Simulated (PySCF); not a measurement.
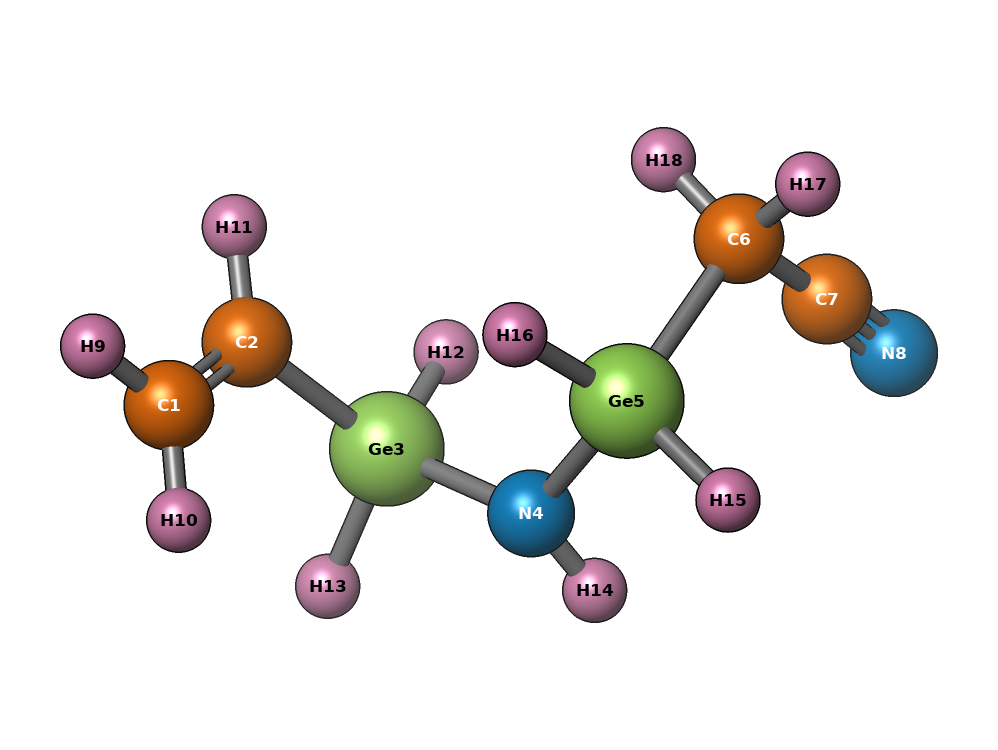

The computed structure is the end point of a GFN2-xTB optimisation. No frequency run is at hand to confirm it as a minimum. Electric field gradients from the ground-state density, PBE0/pcSseg-1 (PySCF 2.14.0), non-relativistic apart from any core potentials.

Give the largest field-gradient component, the quadrupole coupling constant and the asymmetry for 73Ge at Ge3 (Q = −196 mb), 14N at N4 (Q = 20.44 mb), 73Ge at Ge5 (Q = −196 mb), 14N at N8 (Q = 20.44 mb), 2H at H9 (Q = 2.86 mb), 2H at H10 (Q = 2.86 mb), 2H at H11 (Q = 2.86 mb), 2H at H12 (Q = 2.86 mb).

| atom | V_zz (a.u.) | e²qQ/h (MHz) | η |
| --- | --- | --- | --- |
| Ge3 | 0.876 | −40.3 | 0.38 |
| N4 | −0.848 | −4.07 | 0.11 |
| Ge5 | −0.792 | 36.5 | 0.72 |
| N8 | −0.930 | −4.47 | 0.12 |
| H9 | 0.330 | 0.221 | 0.03 |
| H10 | 0.329 | 0.221 | 0.05 |
| H11 | 0.325 | 0.219 | 0.03 |
| H12 | 0.147 | 0.099 | 0.01 |

The geometry is semi-empirical. Around Ge such bond lengths and angles can be off by a tenth of an ångström or more and by several degrees, and values that hang on the shape move with them.

The PBE0/pcSseg-1 NMR shielding run behind this (18 atoms in its input) needed 82 s of wall time on one thread of Arm Neoverse V1, with a peak memory of 1.1 GiB. The host was shared with other jobs.
